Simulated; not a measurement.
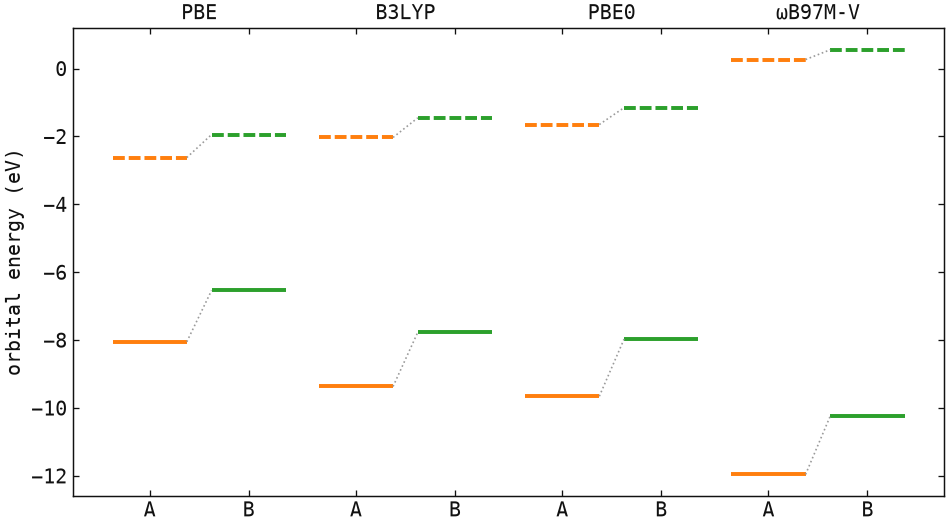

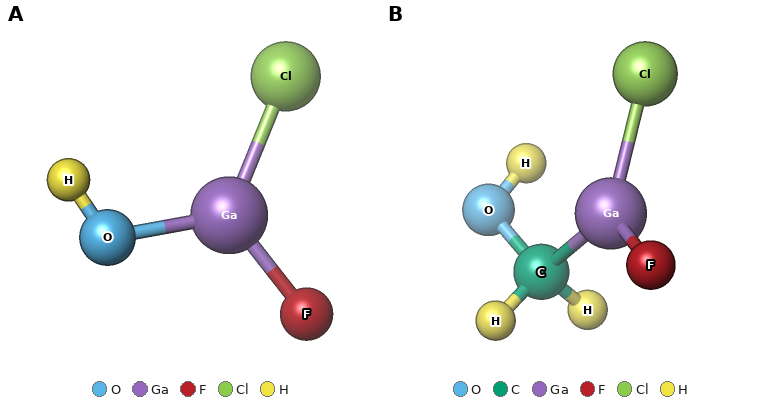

One change: A, GaHOClF (SMILES [OH][Ga]([F])[Cl]), becomes B, CH₃ClFGaO (SMILES O[CH2][Ga]([F])[Cl]). OH on Ga is replaced by CH₃O (bound through C). HOMO (solid) and LUMO (dashed) computed in def2-TZVPP at PBE0-D4/def2-TZVP geometries, both minima by their frequencies, gas phase. Empty levels above zero depend strongly on the basis.

Q: What does the change do to HOMO and LUMO?

A: PBE: the HOMO rises by 1.51 eV, the LUMO rises by 0.68 eV, and the separation goes from 5.43 to 4.59 eV. B3LYP: the HOMO rises by 1.60 eV, the LUMO rises by 0.58 eV, and the separation goes from 7.34 to 6.32 eV. PBE0: the HOMO rises by 1.68 eV, the LUMO rises by 0.50 eV, and the separation goes from 8.01 to 6.82 eV. ωB97M-V: the HOMO rises by 1.72 eV, the LUMO rises by 0.29 eV, and the separation goes from 12.22 to 10.79 eV.

Q: Do the functionals agree on the effect?

A: They agree on the direction for both levels; the HOMO shift lies between 1.51 and 1.72 eV and the LUMO shift between 0.29 and 0.68 eV, while the separations themselves differ by up to 6.8 eV between functionals.

Caveats: one conformer of each flexible molecule.
